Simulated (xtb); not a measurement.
# CH5FS2Si (SMILES C[Si](F)(S)S) at GFN2-xTB

Aim: the vertical singlet–triplet gap of CH5FS2Si at GFN2-xTB, from 2 runs. 

The calculation is run with xtb 6.7.1.

4 further runs of the same task are left out: 4 set aside as unsound or not needed.

## Step 1: Starting point

CH5FS2Si has 10 atoms, charge 0, and is taken as a singlet. As SMILES, `C[Si](F)(S)S`. Geometry: optimised at GFN2-xTB. This is one conformer, not always the lowest.

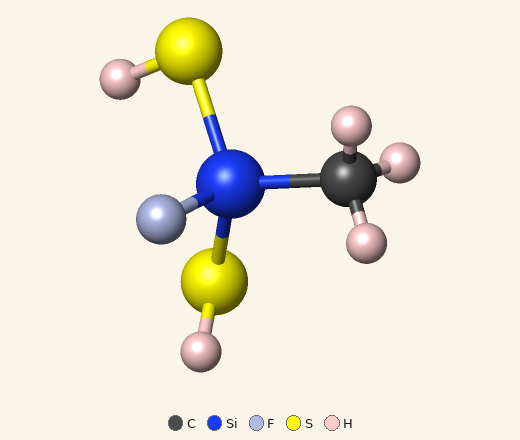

Viewed from a chosen angle; carbon dark grey, silicon blue, fluorine light blue, sulfur yellow, hydrogen pink.

## Step 2: Energy and gradient at GFN2-xTB

The input, .CHRG:

```
0
```

The input, .UHF:

```
0
```

The input, mol.coord:

```
$coord
     -1.746163630938     -2.051898641189     -0.977029980406  c
      0.722207971405      0.249028108703      0.160148619884  si
      2.690718667893     -1.298086890076      1.922191619447  f
     -0.653501308966      3.212664802966      2.586069414563  s
      2.726547875215      1.829664959207     -2.980587537601  s
     -0.906569652123     -3.432557114280     -2.242161936595  h
     -2.589565407894     -3.065961584459      0.596371108766  h
     -3.249952878858     -1.098832277769     -1.996404943813  h
     -0.591726161952      1.819133515514      4.661512153539  h
      3.755040767174      3.740091143802     -1.724443118862  h
$end
```

On the command line:

```bash
$ xtb mol.coord --json --gfn2 --grad > mol.out
```

Standard output:

```text
* xtb version 6.7.1
[...]
          :  # basis functions                  43          :
[...]
          :  # electrons                        32          :
[...]
          :  Hamiltonian                  GFN2-xTB          :
[...]
          :  net charge                          0          :
          :  unpaired electrons                  0          :
[...]
   *** convergence criteria satisfied after 13 iterations ***
[...]
         ::                     SUMMARY                     ::
         :::::::::::::::::::::::::::::::::::::::::::::::::::::
         :: total energy             -17.738654719310 Eh    ::
         :: gradient norm              0.000904078651 Eh/a0 ::
         :: HOMO-LUMO gap              5.076126919047 eV    ::
         ::.................................................::
         :: SCC energy               -17.850832092297 Eh    ::
         :: -> isotropic ES            0.041456321804 Eh    ::
         :: -> anisotropic ES          0.002088417788 Eh    ::
         :: -> anisotropic XC          0.003452670402 Eh    ::
         :: -> dispersion             -0.007464589513 Eh    ::
         :: repulsion energy           0.112177372987 Eh    ::
         :: add. restraining           0.000000000000 Eh    ::
         :: total charge               0.000000000000 e     ::
         :::::::::::::::::::::::::::::::::::::::::::::::::::::
[...]
        16        2.0000           -0.3993048             -10.8656 (HOMO)
        17                         -0.2127606              -5.7895 (LUMO)
[...]
     #   Z          covCN         q      C6AA      α(0)
     1   6 c        3.652    -0.196    24.719     7.140
     2  14 si       3.332     0.616   111.661    21.216
     3   9 f        0.705    -0.253    11.805     4.057
     4  16 s        1.799    -0.350   156.342    21.046
     5  16 s        1.799    -0.337   155.732    21.005
     6   1 h        0.925     0.058     2.225     2.333
     7   1 h        0.925     0.056     2.246     2.344
     8   1 h        0.925     0.061     2.186     2.312
     9   1 h        0.923     0.167     1.280     1.769
    10   1 h        0.923     0.177     1.224     1.730
[...]
     #   Z sym  total        # sym  WBO       # sym  WBO       # sym  WBO
 ---------------------------------------------------------------------------
     1   6 c    3.990 --     8 h    0.982     6 h    0.981     7 h    0.980
                             2 si   0.893
     2  14 si   3.975 --     3 f    1.085     5 s    0.979     4 s    0.949
                             1 c    0.893
     3   9 f    1.215 --     2 si   1.085
     4  16 s    2.080 --     9 h    0.955     2 si   0.949
     5  16 s    2.096 --     2 si   0.979    10 h    0.946
     6   1 h    0.997 --     1 c    0.981
     7   1 h    0.997 --     1 c    0.980
     8   1 h    0.996 --     1 c    0.982
     9   1 h    0.972 --     4 s    0.955
    10   1 h    0.969 --     5 s    0.946
 ---------------------------------------------------------------------------
[...]
molecular dipole:
                 x           y           z       tot (Debye)
 q only:       -0.414      -0.328       0.161
   full:       -0.501      -0.586       0.347       2.148
molecular quadrupole (traceless):
[...]
          | TOTAL ENERGY              -17.738654719310 Eh   |
          | GRADIENT NORM               0.000904078651 Eh/α |
          | HOMO-LUMO GAP               5.076126919047 eV   |
           -------------------------------------------------
[...]
```

Standard error:

```text
normal termination of xtb
```

It took 0.034 s on 1 thread of Intel Xeon 6975P-C (Granite Rapids), shared host.

## Step 3: The triplet: the energy at GFN2-xTB

The input, xtb.inp:

```
$chrg 0
$spin 2
$end
```

mol.coord is that of step 2.

On the command line:

```bash
$ xtb mol.coord --gfn 2 --json --sp --input xtb.inp > xtb.out 2> xtb.err
```

Standard output (excerpt; [...] marks lines left out):

```text
* xtb version 6.7.1
[...]
          :  # basis functions                  43          :
[...]
          :  # electrons                        32          :
[...]
          :  Hamiltonian                  GFN2-xTB          :
[...]
          :  net charge                          0          :
          :  unpaired electrons                  2          :
[...]
   *** convergence criteria satisfied after 24 iterations ***
[...]
         ::                     SUMMARY                     ::
         :::::::::::::::::::::::::::::::::::::::::::::::::::::
         :: total energy             -17.540190390012 Eh    ::
         :: gradient norm              0.095603268359 Eh/a0 ::
         :: HOMO-LUMO gap              0.215796112161 eV    ::
         ::.................................................::
         :: SCC energy               -17.652367762999 Eh    ::
         :: -> isotropic ES            0.032042724868 Eh    ::
         :: -> anisotropic ES          0.002170274399 Eh    ::
         :: -> anisotropic XC         -0.000559342087 Eh    ::
         :: -> dispersion             -0.007513230926 Eh    ::
         :: repulsion energy           0.112177372987 Eh    ::
         :: add. restraining           0.000000000000 Eh    ::
         :: total charge              -0.000000000019 e     ::
         :::::::::::::::::::::::::::::::::::::::::::::::::::::
[...]
        17        0.9848           -0.2088435              -5.6829 (HOMO)
        18        0.0152           -0.2009131              -5.4671 (LUMO)
[...]
molecular dipole:
                 x           y           z       tot (Debye)
 q only:       -0.475      -0.174       0.195
   full:       -0.480      -0.538       0.583       2.357
molecular quadrupole (traceless):
[...]
          | TOTAL ENERGY              -17.540190390012 Eh   |
          | GRADIENT NORM               0.095603268359 Eh/α |
          | HOMO-LUMO GAP               0.215796112161 eV   |
           -------------------------------------------------
[...]
```

Standard error:

```text
normal termination of xtb
```

Wall time 0.039 s (1 thread of Intel Xeon 6975P-C (Granite Rapids), shared host).

## Step 4: Summary of results

At GFN2-xTB:

| quantity | value |
| --- | --- |
| singlet: total energy | -17.73865 Eh |
| singlet: dipole moment | 2.15 D |
| singlet: HOMO energy | -10.87 eV |
| singlet: LUMO energy | -5.79 eV |
| singlet: HOMO–LUMO gap | 5.08 eV |
| singlet: dispersion energy | -19.60 kJ/mol |
| singlet: largest force on an atom | 0.030 eV/Å |
| singlet: mean polarisability (D4 model) | 85.0 bohr³ |
| triplet: total energy | -17.54019 Eh |
| triplet: dipole moment | 2.36 D |
| triplet: HOMO energy (partly filled) | -5.68 eV |
| triplet: LUMO energy | -5.47 eV |
| triplet: dispersion energy | -19.73 kJ/mol |
| triplet: mean polarisability (D4 model) | 85.0 bohr³ |
| vertical energy of the triplet above the singlet | 5.400 eV |

**Reading.** The method runs without spin polarisation, so open shells lack the exchange term that lowers high spin: such gaps come out too high and can have the wrong sign. At this shape the triplet lies 5.40 eV (125 kcal/mol) above the singlet. Mulliken charges (singlet) run from -0.35 on S4 to +0.62 on Si2.
